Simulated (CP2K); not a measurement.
# The C K edge of methyl isothiocyanate in the gas phase

The C K edge of one free molecule of methyl isothiocyanate (C₂H₃NS), computed by linear-response time-dependent DFT in CP2K (PBE with 45 % exact exchange, aug-cc-pVDZ basis) at a relaxed geometry; the core level is corrected by the GW2X method. Each line is drawn as a Gaussian of 0.6 eV full width. Dashed lines mark the ionisation thresholds.

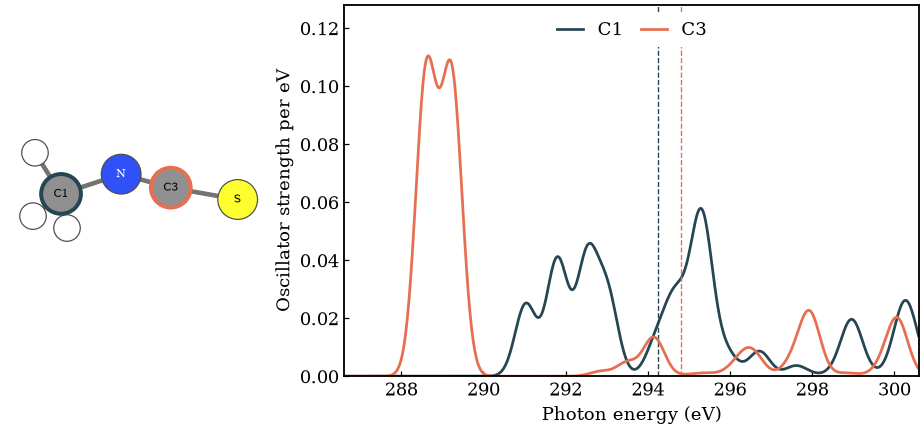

**Which C atom has its first maximum at the lowest photon energy?** C3 (bonded to N and S), at 288.7 eV.

**How far apart are the first maxima of C3 and C1?** 2.4 eV.

The level of C3 is the deepest: its ionisation energy, 294.8 eV, exceeds that of C1 by 0.6 eV. C 1s lines computed in this way lie anywhere from about right to 2.5 eV too high, depending on the molecule; vibrations are left out. Lines above the threshold stand for a continuum and depend on the basis set.

Run time: 16 s on 2 threads of Arm Neoverse V2, shared host (CP2K, core-level spectrum, PBEh(45%), all-electron, C2H3NS, 7 atoms, basis aug-cc-pVDZ).
